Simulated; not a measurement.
**Si$_{2}$H$_{8}$S: molecular dynamics (part 1 of 4)**

The run: molecular dynamics of Si$_{2}$H$_{8}$S. Method and program: RKS r2SCAN-D4/def2-SVP.

It belongs to a series of runs on one base structure; here: dynamics from the highest image of the converged band. Figures and captions count atoms from 1; the log counts them from 0 in places.

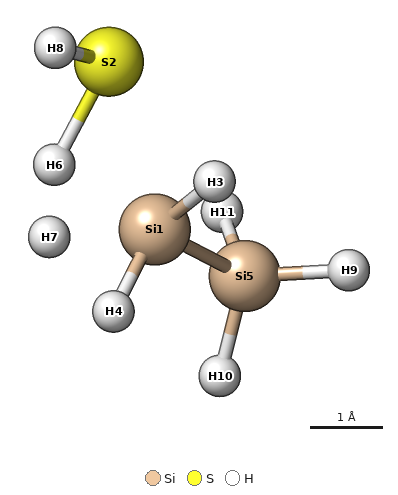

*The starting structure (ball-and-stick view, seen at a tilt; atoms are numbered from 1 in the order of the input).*

**The input**
```yaml
crystal:
  periodic: [false, false, false]
  atoms:
    - { symbol: Si, position_ang: [-0.812682, -0.25591, 0.121283] }
    - { symbol: S, position_ang: [0.847476, -1.933924, -0.870966] }
    - { symbol: H, position_ang: [-1.690778, -0.567037, -1.061997] }
    - { symbol: H, position_ang: [-1.834429, -0.167886, 1.227821] }
    - { symbol: Si, position_ang: [0.427095, 1.707145, -0.185373] }
    - { symbol: H, position_ang: [0.681689, -1.382787, 0.678669] }
    - { symbol: H, position_ang: [0.229608, -0.79975, 1.388661] }
    - { symbol: H, position_ang: [0.040726, -2.974938, -0.559653] }
    - { symbol: H, position_ang: [-0.082933, 2.477446, -1.359014] }
    - { symbol: H, position_ang: [0.336689, 2.554815, 1.041578] }
    - { symbol: H, position_ang: [1.85754, 1.342725, -0.421109] }
basis:
  gaussian: { orbitals: def2-SVP }
hamiltonian:
  xc: r2scan
  dispersion: d4
md:
  timestep: 0.5
  n_steps: 200
  ensemble: nve
  temperature: 300.0
  initial_velocities: maxwell_boltzmann
  seed: 9928
```

Run as:
```bash
dft run input.yaml --threads 2 --pin off --max-ram 3072MiB --backend cpu --events-out ev --progress --plain --runs-dir out
```

**Output**
```
Engine: dft, x86_64-unknown-linux-gnu
Functional definition: r2SCAN
  parameter k0 = 0.174
  parameter k1 = 0.065
  parameter a1 = 4.9479
  exchange = r2scan_x(k0 = k0, k1 = k1, a1 = a1)
  correlation = r2scan_c
1061 factors; their error is unknown
mean field evaluation 1: about -26707.2137 eV, gradient 1.3e1 eV
mean field evaluation 2: about -26707.7742 eV, gradient 5.4e0 eV
mean field evaluation 4: about -26707.8770 eV, gradient 5.9e-1 eV
mean field evaluation 8: about -26707.7858 eV, gradient 1.4e-1 eV
mean field evaluation 16: about -26707.7859 eV, gradient 4.8e-5 eV
mean field -26707.78589479 eV, -981.4930284460 hartree, gradient 4.8e-5 eV, S^2 0.000000; 0 other end points of the search recorded, 0 dependent functions left out
the calculation of the forces begins
reference -26707.78590536 eV, -981.4930288343 hartree; 26, 26 occupied and 68, 68 virtual orbitals, 1061 factors
md step     0: t =     0.00 fs  T =   300.0 K  F+E_penalty+E_count = -26707.84769245 eV  E_kin = 0.349002 eV  conserved = -26707.49869045 eV  (26 SCF iters)
these checks for a lower state are left out or cut short: starts, cluster_reference, orbital_swaps, neighbouring_geometries, increment
1061 factors; their error is unknown
mean field -26707.78059317 eV, -981.4928336150 hartree, gradient 2.0e-5 eV, S^2 0.000000; 0 other end points of the search recorded, 0 dependent functions left out
the calculation of the forces begins
reference -26707.78060373 eV, -981.4928340033 hartree; 26, 26 occupied and 68, 68 virtual orbitals, 1061 factors
md step     1: t =     0.50 fs  T =   295.5 K  F+E_penalty+E_count = -26707.84246206 eV  E_kin = 0.343805 eV  conserved = -26707.49865745 eV  (30 SCF iters)
[... from here on the SCF iterations and repeated set-up lines of each step are left out, up to the last step ...]
md step     2: t =     1.00 fs  T =   282.4 K  F+E_penalty+E_count = -26707.82701697 eV  E_kin = 0.328506 eV  conserved = -26707.49851131 eV  (30 SCF iters)
md step     3: t =     1.50 fs  T =   262.6 K  F+E_penalty+E_count = -26707.80377369 eV  E_kin = 0.305501 eV  conserved = -26707.49827269 eV  (30 SCF iters)
md step     4: t =     2.00 fs  T =   239.5 K  F+E_penalty+E_count = -26707.77659041 eV  E_kin = 0.278608 eV  conserved = -26707.49798260 eV  (30 SCF iters)
md step     5: t =     2.50 fs  T =   217.0 K  F+E_penalty+E_count = -26707.75012088 eV  E_kin = 0.252428 eV  conserved = -26707.49769268 eV  (30 SCF iters)
md step     6: t =     3.00 fs  T =   199.0 K  F+E_penalty+E_count = -26707.72898350 eV  E_kin = 0.231524 eV  conserved = -26707.49745942 eV  (30 SCF iters)
md step     7: t =     3.50 fs  T =   188.7 K  F+E_penalty+E_count = -26707.71688615 eV  E_kin = 0.219558 eV  conserved = -26707.49732863 eV  (30 SCF iters)
md step     8: t =     4.00 fs  T =   187.9 K  F+E_penalty+E_count = -26707.71591443 eV  E_kin = 0.218591 eV  conserved = -26707.49732390 eV  (29 SCF iters)
md step     9: t =     4.50 fs  T =   196.6 K  F+E_penalty+E_count = -26707.72616399 eV  E_kin = 0.228724 eV  conserved = -26707.49744027 eV  (30 SCF iters)
md step    10: t =     5.00 fs  T =   213.3 K  F+E_penalty+E_count = -26707.74581988 eV  E_kin = 0.248174 eV  conserved = -26707.49764546 eV  (30 SCF iters)
md step    11: t =     5.50 fs  T =   235.3 K  F+E_penalty+E_count = -26707.77166636 eV  E_kin = 0.273779 eV  conserved = -26707.49788687 eV  (30 SCF iters)
md step    12: t =     6.00 fs  T =   259.4 K  F+E_penalty+E_count = -26707.79990370 eV  E_kin = 0.301797 eV  conserved = -26707.49810621 eV  (30 SCF iters)
md step    13: t =     6.50 fs  T =   282.6 K  F+E_penalty+E_count = -26707.82706721 eV  E_kin = 0.328816 eV  conserved = -26707.49825101 eV  (30 SCF iters)
md step    14: t =     7.00 fs  T =   303.1 K  F+E_penalty+E_count = -26707.85084561 eV  E_kin = 0.352557 eV  conserved = -26707.49828878 eV  (30 SCF iters)
md step    15: t =     7.50 fs  T =   320.1 K  F+E_penalty+E_count = -26707.87061141 eV  E_kin = 0.372399 eV  conserved = -26707.49821192 eV  (29 SCF iters)
md step    16: t =     8.00 fs  T =   334.8 K  F+E_penalty+E_count = -26707.88755920 eV  E_kin = 0.389522 eV  conserved = -26707.49803680 eV  (29 SCF iters)
md step    17: t =     8.50 fs  T =   349.5 K  F+E_penalty+E_count = -26707.90443322 eV  E_kin = 0.406628 eV  conserved = -26707.49780533 eV  (27 SCF iters)
md step    18: t =     9.00 fs  T =   367.3 K  F+E_penalty+E_count = -26707.92488827 eV  E_kin = 0.427317 eV  conserved = -26707.49757109 eV  (29 SCF iters)
md step    19: t =     9.50 fs  T =   391.3 K  F+E_penalty+E_count = -26707.95265393 eV  E_kin = 0.455265 eV  conserved = -26707.49738916 eV  (30 SCF iters)
md step    20: t =    10.00 fs  T =   424.1 K  F+E_penalty+E_count = -26707.99069581 eV  E_kin = 0.493395 eV  conserved = -26707.49730048 eV  (30 SCF iters)
md step    21: t =    10.50 fs  T =   467.0 K  F+E_penalty+E_count = -26708.04058423 eV  E_kin = 0.543260 eV  conserved = -26707.49732379 eV  (29 SCF iters)
md step    22: t =    11.00 fs  T =   519.8 K  F+E_penalty+E_count = -26708.10220713 eV  E_kin = 0.604755 eV  conserved = -26707.49745163 eV  (28 SCF iters)
md step    23: t =    11.50 fs  T =   581.3 K  F+E_penalty+E_count = -26708.17389481 eV  E_kin = 0.676246 eV  conserved = -26707.49764871 eV  (30 SCF iters)
md step    24: t =    12.00 fs  T =   649.1 K  F+E_penalty+E_count = -26708.25296181 eV  E_kin = 0.755103 eV  conserved = -26707.49785870 eV  (30 SCF iters)
md step    25: t =    12.50 fs  T =   720.8 K  F+E_penalty+E_count = -26708.33656081 eV  E_kin = 0.838540 eV  conserved = -26707.49802043 eV  (30 SCF iters)
md step    26: t =    13.00 fs  T =   794.7 K  F+E_penalty+E_count = -26708.42258002 eV  E_kin = 0.924483 eV  conserved = -26707.49809680 eV  (30 SCF iters, 3 dispersion substeps)
md step    27: t =    13.50 fs  T =   869.9 K  F+E_penalty+E_count = -26708.51010850 eV  E_kin = 1.011994 eV  conserved = -26707.49811479 eV  (30 SCF iters, 3 dispersion substeps)
md step    28: t =    14.00 fs  T =   946.3 K  F+E_penalty+E_count = -26708.59897374 eV  E_kin = 1.100817 eV  conserved = -26707.49815719 eV  (30 SCF iters, 3 dispersion substeps)
md step    29: t =    14.50 fs  T =  1023.1 K  F+E_penalty+E_count = -26708.68850776 eV  E_kin = 1.190214 eV  conserved = -26707.49829392 eV  (29 SCF iters, 3 dispersion substeps)
md step    30: t =    15.00 fs  T =  1098.6 K  F+E_penalty+E_count = -26708.77656074 eV  E_kin = 1.278057 eV  conserved = -26707.49850349 eV  (29 SCF iters, 3 dispersion substeps)
md step    31: t =    15.50 fs  T =  1170.0 K  F+E_penalty+E_count = -26708.85984269 eV  E_kin = 1.361160 eV  conserved = -26707.49868317 eV  (30 SCF iters, 3 dispersion substeps)
md step    32: t =    16.00 fs  T =  1235.0 K  F+E_penalty+E_count = -26708.93548651 eV  E_kin = 1.436760 eV  conserved = -26707.49872634 eV  (29 SCF iters, 3 dispersion substeps)
md step    33: t =    16.50 fs  T =  1292.9 K  F+E_penalty+E_count = -26709.00265553 eV  E_kin = 1.504053 eV  conserved = -26707.49860302 eV  (29 SCF iters, 3 dispersion substeps)
md step    34: t =    17.00 fs  T =  1345.0 K  F+E_penalty+E_count = -26709.06303916 eV  E_kin = 1.564668 eV  conserved = -26707.49837097 eV  (29 SCF iters, 3 dispersion substeps)
md step    35: t =    17.50 fs  T =  1394.2 K  F+E_penalty+E_count = -26709.12003044 eV  E_kin = 1.621900 eV  conserved = -26707.49813010 eV  (28 SCF iters, 3 dispersion substeps)
md step    36: t =    18.00 fs  T =  1443.5 K  F+E_penalty+E_count = -26709.17720344 eV  E_kin = 1.679237 eV  conserved = -26707.49796617 eV  (27 SCF iters, 3 dispersion substeps)
md step    37: t =    18.50 fs  T =  1494.8 K  F+E_penalty+E_count = -26709.23693179 eV  E_kin = 1.738984 eV  conserved = -26707.49794822 eV  (28 SCF iters, 3 dispersion substeps)
md step    38: t =    19.00 fs  T =  1548.4 K  F+E_penalty+E_count = -26709.29941705 eV  E_kin = 1.801344 eV  conserved = -26707.49807354 eV  (28 SCF iters, 3 dispersion substeps)
md step    39: t =    19.50 fs  T =  1602.6 K  F+E_penalty+E_count = -26709.36267100 eV  E_kin = 1.864384 eV  conserved = -26707.49828663 eV  (28 SCF iters, 3 dispersion substeps)
md step    40: t =    20.00 fs  T =  1654.7 K  F+E_penalty+E_count = -26709.42348550 eV  E_kin = 1.925002 eV  conserved = -26707.49848343 eV  (29 SCF iters, 3 dispersion substeps)
md step    41: t =    20.50 fs  T =  1702.4 K  F+E_penalty+E_count = -26709.47898724 eV  E_kin = 1.980427 eV  conserved = -26707.49855998 eV  (29 SCF iters, 3 dispersion substeps)
md step    42: t =    21.00 fs  T =  1744.6 K  F+E_penalty+E_count = -26709.52811379 eV  E_kin = 2.029605 eV  conserved = -26707.49850858 eV  (29 SCF iters, 3 dispersion substeps)
md step    43: t =    21.50 fs  T =  1782.3 K  F+E_penalty+E_count = -26709.57178091 eV  E_kin = 2.073373 eV  conserved = -26707.49840823 eV  (29 SCF iters, 3 dispersion substeps)
md step    44: t =    22.00 fs  T =  1816.4 K  F+E_penalty+E_count = -26709.61152568 eV  E_kin = 2.113116 eV  conserved = -26707.49840989 eV  (28 SCF iters, 3 dispersion substeps)
md step    45: t =    22.50 fs  T =  1847.2 K  F+E_penalty+E_count = -26709.64743189 eV  E_kin = 2.148893 eV  conserved = -26707.49853921 eV  (29 SCF iters, 3 dispersion substeps)
md step    46: t =    23.00 fs  T =  1872.9 K  F+E_penalty+E_count = -26709.67750298 eV  E_kin = 2.178763 eV  conserved = -26707.49873949 eV  (29 SCF iters, 3 dispersion substeps)
md step    47: t =    23.50 fs  T =  1891.2 K  F+E_penalty+E_count = -26709.69893124 eV  E_kin = 2.200107 eV  conserved = -26707.49882408 eV  (29 SCF iters, 3 dispersion substeps)
md step    48: t =    24.00 fs  T =  1901.1 K  F+E_penalty+E_count = -26709.71041181 eV  E_kin = 2.211669 eV  conserved = -26707.49874312 eV  (29 SCF iters, 3 dispersion substeps)
md step    49: t =    24.50 fs  T =  1903.8 K  F+E_penalty+E_count = -26709.71326417 eV  E_kin = 2.214755 eV  conserved = -26707.49850912 eV  (28 SCF iters, 3 dispersion substeps)
md step    50: t =    25.00 fs  T =  1902.2 K  F+E_penalty+E_count = -26709.71110426 eV  E_kin = 2.212873 eV  conserved = -26707.49823119 eV  (28 SCF iters, 3 dispersion substeps)
md step    51: t =    25.50 fs  T =  1900.0 K  F+E_penalty+E_count = -26709.70830682 eV  E_kin = 2.210301 eV  conserved = -26707.49800581 eV  (28 SCF iters, 3 dispersion substeps)
md step    52: t =    26.00 fs  T =  1900.2 K  F+E_penalty+E_count = -26709.70842851 eV  E_kin = 2.210521 eV  conserved = -26707.49790776 eV  (28 SCF iters, 3 dispersion substeps)
md step    53: t =    26.50 fs  T =  1904.1 K  F+E_penalty+E_count = -26709.71307177 eV  E_kin = 2.215123 eV  conserved = -26707.49794885 eV  (29 SCF iters, 3 dispersion substeps)
md step    54: t =    27.00 fs  T =  1911.4 K  F+E_penalty+E_count = -26709.72164422 eV  E_kin = 2.223555 eV  conserved = -26707.49808942 eV  (29 SCF iters, 3 dispersion substeps)
md step    55: t =    27.50 fs  T =  1920.1 K  F+E_penalty+E_count = -26709.73198242 eV  E_kin = 2.233729 eV  conserved = -26707.49825372 eV  (25 SCF iters, 3 dispersion substeps)
md step    56: t =    28.00 fs  T =  1928.3 K  F+E_penalty+E_count = -26709.74158750 eV  E_kin = 2.243229 eV  conserved = -26707.49835849 eV  (28 SCF iters, 3 dispersion substeps)
md step    57: t =    28.50 fs  T =  1934.6 K  F+E_penalty+E_count = -26709.74890759 eV  E_kin = 2.250543 eV  conserved = -26707.49836476 eV  (29 SCF iters, 3 dispersion substeps)
md step    58: t =    29.00 fs  T =  1938.7 K  F+E_penalty+E_count = -26709.75374188 eV  E_kin = 2.255390 eV  conserved = -26707.49835185 eV  (29 SCF iters, 3 dispersion substeps)
md step    59: t =    29.50 fs  T =  1940.7 K  F+E_penalty+E_count = -26709.75612563 eV  E_kin = 2.257677 eV  conserved = -26707.49844819 eV  (29 SCF iters, 3 dispersion substeps)
md step    60: t =    30.00 fs  T =  1939.1 K  F+E_penalty+E_count = -26709.75453747 eV  E_kin = 2.255853 eV  conserved = -26707.49868422 eV  (28 SCF iters, 3 dispersion substeps)
md step    61: t =    30.50 fs  T =  1931.0 K  F+E_penalty+E_count = -26709.74533205 eV  E_kin = 2.246376 eV  conserved = -26707.49895598 eV  (28 SCF iters, 3 dispersion substeps)
md step    62: t =    31.00 fs  T =  1912.8 K  F+E_penalty+E_count = -26709.72431498 eV  E_kin = 2.225216 eV  conserved = -26707.49909938 eV  (28 SCF iters, 3 dispersion substeps)
md step    63: t =    31.50 fs  T =  1882.7 K  F+E_penalty+E_count = -26709.68927830 eV  E_kin = 2.190274 eV  conserved = -26707.49900410 eV  (27 SCF iters, 3 dispersion substeps)
md step    64: t =    32.00 fs  T =  1842.1 K  F+E_penalty+E_count = -26709.64166608 eV  E_kin = 2.142978 eV  conserved = -26707.49868786 eV  (27 SCF iters, 3 dispersion substeps)
md step    65: t =    32.50 fs  T =  1794.9 K  F+E_penalty+E_count = -26709.58637220 eV  E_kin = 2.088105 eV  conserved = -26707.49826762 eV  (27 SCF iters, 3 dispersion substeps)
md step    66: t =    33.00 fs  T =  1746.8 K  F+E_penalty+E_count = -26709.52999897 eV  E_kin = 2.032125 eV  conserved = -26707.49787383 eV  (28 SCF iters, 3 dispersion substeps)
md step    67: t =    33.50 fs  T =  1702.9 K  F+E_penalty+E_count = -26709.47871682 eV  E_kin = 1.981093 eV  conserved = -26707.49762358 eV  (28 SCF iters, 3 dispersion substeps)
md step    68: t =    34.00 fs  T =  1666.6 K  F+E_penalty+E_count = -26709.43645751 eV  E_kin = 1.938878 eV  conserved = -26707.49757966 eV  (28 SCF iters, 3 dispersion substeps)
md step    69: t =    34.50 fs  T =  1638.6 K  F+E_penalty+E_count = -26709.40394159 eV  E_kin = 1.906215 eV  conserved = -26707.49772617 eV  (28 SCF iters, 3 dispersion substeps)
md step    70: t =    35.00 fs  T =  1616.9 K  F+E_penalty+E_count = -26709.37894123 eV  E_kin = 1.880969 eV  conserved = -26707.49797219 eV  (27 SCF iters, 3 dispersion substeps)
md step    71: t =    35.50 fs  T =  1598.4 K  F+E_penalty+E_count = -26709.35772951 eV  E_kin = 1.859540 eV  conserved = -26707.49818999 eV  (27 SCF iters, 3 dispersion substeps)
md step    72: t =    36.00 fs  T =  1580.6 K  F+E_penalty+E_count = -26709.33702473 eV  E_kin = 1.838736 eV  conserved = -26707.49828906 eV  (28 SCF iters, 3 dispersion substeps)
md step    73: t =    36.50 fs  T =  1561.9 K  F+E_penalty+E_count = -26709.31528832 eV  E_kin = 1.817002 eV  conserved = -26707.49828595 eV  (25 SCF iters, 3 dispersion substeps)
md step    74: t =    37.00 fs  T =  1542.3 K  F+E_penalty+E_count = -26709.29244716 eV  E_kin = 1.794162 eV  conserved = -26707.49828558 eV  (27 SCF iters, 3 dispersion substeps)
md step    75: t =    37.50 fs  T =  1521.5 K  F+E_penalty+E_count = -26709.26838545 eV  E_kin = 1.770029 eV  conserved = -26707.49835619 eV  (27 SCF iters, 3 dispersion substeps)
md step    76: t =    38.00 fs  T =  1498.7 K  F+E_penalty+E_count = -26709.24195920 eV  E_kin = 1.743510 eV  conserved = -26707.49844881 eV  (27 SCF iters, 3 dispersion substeps)
md step    77: t =    38.50 fs  T =  1472.7 K  F+E_penalty+E_count = -26709.21174920 eV  E_kin = 1.713306 eV  conserved = -26707.49844272 eV  (28 SCF iters, 3 dispersion substeps)
md step    78: t =    39.00 fs  T =  1443.8 K  F+E_penalty+E_count = -26709.17785308 eV  E_kin = 1.679588 eV  conserved = -26707.49826542 eV  (28 SCF iters, 3 dispersion substeps)
md step    79: t =    39.50 fs  T =  1414.0 K  F+E_penalty+E_count = -26709.14296874 eV  E_kin = 1.645012 eV  conserved = -26707.49795713 eV  (28 SCF iters, 3 dispersion substeps)
md step    80: t =    40.00 fs  T =  1387.6 K  F+E_penalty+E_count = -26709.11184731 eV  E_kin = 1.614221 eV  conserved = -26707.49762593 eV  (29 SCF iters, 3 dispersion substeps)
md step    81: t =    40.50 fs  T =  1368.7 K  F+E_penalty+E_count = -26709.08963739 eV  E_kin = 1.592251 eV  conserved = -26707.49738598 eV  (29 SCF iters, 3 dispersion substeps)
md step    82: t =    41.00 fs  T =  1360.6 K  F+E_penalty+E_count = -26709.08010082 eV  E_kin = 1.582792 eV  conserved = -26707.49730882 eV  (28 SCF iters, 3 dispersion substeps)
md step    83: t =    41.50 fs  T =  1364.2 K  F+E_penalty+E_count = -26709.08446153 eV  E_kin = 1.587055 eV  conserved = -26707.49740689 eV  (28 SCF iters, 3 dispersion substeps)
md step    84: t =    42.00 fs  T =  1378.4 K  F+E_penalty+E_count = -26709.10119901 eV  E_kin = 1.603567 eV  conserved = -26707.49763219 eV  (28 SCF iters, 3 dispersion substeps)
md step    85: t =    42.50 fs  T =  1400.2 K  F+E_penalty+E_count = -26709.12682195 eV  E_kin = 1.628935 eV  conserved = -26707.49788728 eV  (28 SCF iters, 3 dispersion substeps)
md step    86: t =    43.00 fs  T =  1426.4 K  F+E_penalty+E_count = -26709.15740830 eV  E_kin = 1.659347 eV  conserved = -26707.49806136 eV  (28 SCF iters, 3 dispersion substeps)
md step    87: t =    43.50 fs  T =  1454.6 K  F+E_penalty+E_count = -26709.19030081 eV  E_kin = 1.692205 eV  conserved = -26707.49809539 eV  (28 SCF iters, 3 dispersion substeps)
md step    88: t =    44.00 fs  T =  1484.5 K  F+E_penalty+E_count = -26709.22496988 eV  E_kin = 1.726936 eV  conserved = -26707.49803406 eV  (28 SCF iters, 3 dispersion substeps)
md step    89: t =    44.50 fs  T =  1516.6 K  F+E_penalty+E_count = -26709.26228385 eV  E_kin = 1.764280 eV  conserved = -26707.49800353 eV  (28 SCF iters, 3 dispersion substeps)
md step    90: t =    45.00 fs  T =  1551.2 K  F+E_penalty+E_count = -26709.30262018 eV  E_kin = 1.804524 eV  conserved = -26707.49809570 eV  (28 SCF iters, 3 dispersion substeps)
md step    91: t =    45.50 fs  T =  1587.0 K  F+E_penalty+E_count = -26709.34453578 eV  E_kin = 1.846266 eV  conserved = -26707.49826957 eV  (25 SCF iters, 3 dispersion substeps)
md step    92: t =    46.00 fs  T =  1622.0 K  F+E_penalty+E_count = -26709.38534849 eV  E_kin = 1.886951 eV  conserved = -26707.49839768 eV  (28 SCF iters, 3 dispersion substeps)
md step    93: t =    46.50 fs  T =  1654.4 K  F+E_penalty+E_count = -26709.42301017 eV  E_kin = 1.924618 eV  conserved = -26707.49839223 eV  (28 SCF iters, 3 dispersion substeps)
md step    94: t =    47.00 fs  T =  1684.1 K  F+E_penalty+E_count = -26709.45747353 eV  E_kin = 1.959209 eV  conserved = -26707.49826412 eV  (27 SCF iters, 3 dispersion substeps)
md step    95: t =    47.50 fs  T =  1712.7 K  F+E_penalty+E_count = -26709.49056403 eV  E_kin = 1.992466 eV  conserved = -26707.49809820 eV  (27 SCF iters, 3 dispersion substeps)
md step    96: t =    48.00 fs  T =  1742.2 K  F+E_penalty+E_count = -26709.52472072 eV  E_kin = 2.026734 eV  conserved = -26707.49798684 eV  (27 SCF iters, 3 dispersion substeps)
md step    97: t =    48.50 fs  T =  1773.8 K  F+E_penalty+E_count = -26709.56155640 eV  E_kin = 2.063567 eV  conserved = -26707.49798891 eV  (27 SCF iters, 3 dispersion substeps)
md step    98: t =    49.00 fs  T =  1807.6 K  F+E_penalty+E_count = -26709.60091870 eV  E_kin = 2.102804 eV  conserved = -26707.49811446 eV  (27 SCF iters, 3 dispersion substeps)
md step    99: t =    49.50 fs  T =  1841.6 K  F+E_penalty+E_count = -26709.64073372 eV  E_kin = 2.142410 eV  conserved = -26707.49832402 eV  (27 SCF iters, 3 dispersion substeps)
md step   100: t =    50.00 fs  T =  1873.2 K  F+E_penalty+E_count = -26709.67766289 eV  E_kin = 2.179128 eV  conserved = -26707.49853510 eV  (27 SCF iters, 3 dispersion substeps)
md step   101: t =    50.50 fs  T =  1899.5 K  F+E_penalty+E_count = -26709.70842259 eV  E_kin = 2.209771 eV  conserved = -26707.49865116 eV  (27 SCF iters, 3 dispersion substeps)
md step   102: t =    51.00 fs  T =  1919.2 K  F+E_penalty+E_count = -26709.73126074 eV  E_kin = 2.232639 eV  conserved = -26707.49862171 eV  (29 SCF iters, 3 dispersion substeps)
```

The r2SCAN-D4/def2-SVP dynamics run behind this (11 atoms in its input) needed 6.1 min of wall time on 2 threads of Intel Xeon Platinum 8488C (Sapphire Rapids), with a peak memory of 0.17 GiB. The host was shared, so the time is rough. The program was a development build.
